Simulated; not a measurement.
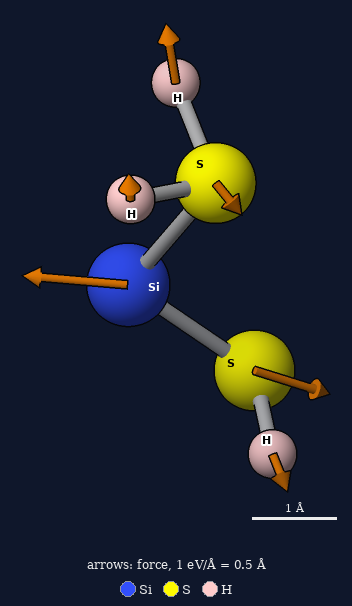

Starting geometry of SiH3S2 (charge −1) with the computed forces as orange arrows. Style: ball-and-stick. Shown from a free direction.

Computed with RKS PBE-D4/def2-SVPD. Settings: force threshold 0.03 eV/Å; at most 250 steps.

Q: Is this structure relaxed? If not, where do the atoms go?

A: It isn't relaxed: the largest force vector, on the Si atom, is 2.58 eV/Å. The final displacements follow the starting forces only in part (cosine between the two patterns 0.32). The atom that moves furthest after the best rigid fit is an H atom (0.64 Å). By element the largest moves are H 0.64 Å, Si 0.52 Å, S 0.35 Å. Some distances before and after: H–S 1.360 → 1.657 Å, S–Si 2.072 → 2.267 Å, S–Si 2.255 → 2.287 Å, H–S 1.349 → 1.376 Å. Among the angles between lasting bonds that change: Si–S–H 95.4° → 132.1°, S–Si–S 105.1° → 94.7°, H–S–H 93.9° → 86.2°. The energy falls by 96.5 kJ/mol in 13 accepted moves (16 points after the start). Largest force component: 1.8 eV/Å at the start, 0.0083 eV/Å at the end. The line search rejected the trial steps at points 8, 11, 14 of the run, counted from 0. The run took 22 s on 2 threads of Intel Xeon Platinum 8488C (shared host).
